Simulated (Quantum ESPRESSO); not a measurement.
# Band gap under strain: honeycomb AlN monolayer

Runs of a honeycomb AlN monolayer, by PBE in Quantum ESPRESSO; each point is a run of its own.

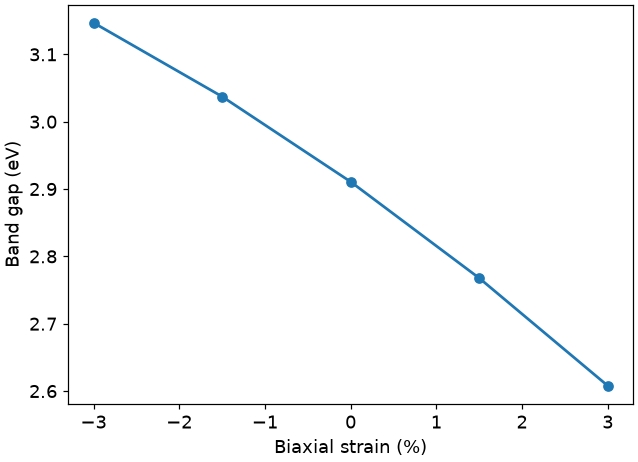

The gap is 2.91 eV in the starting cell, from which the strain counts, 3.15 eV at −3 % and 2.61 eV at +3 %. The gaps are taken between the mesh's k-points, so a finer mesh can make them a little smaller.

Values given without a source come from calculations.

The run (Quantum ESPRESSO, whole script of 5 runs, PBE, AlN, k-mesh 12×12×1, cutoff 40 Ry) took 32 s on 2 MPI ranks of AMD EPYC 9R45 (Zen 5), shared host.

[This study's Quantum ESPRESSO runs used version 7.5.]
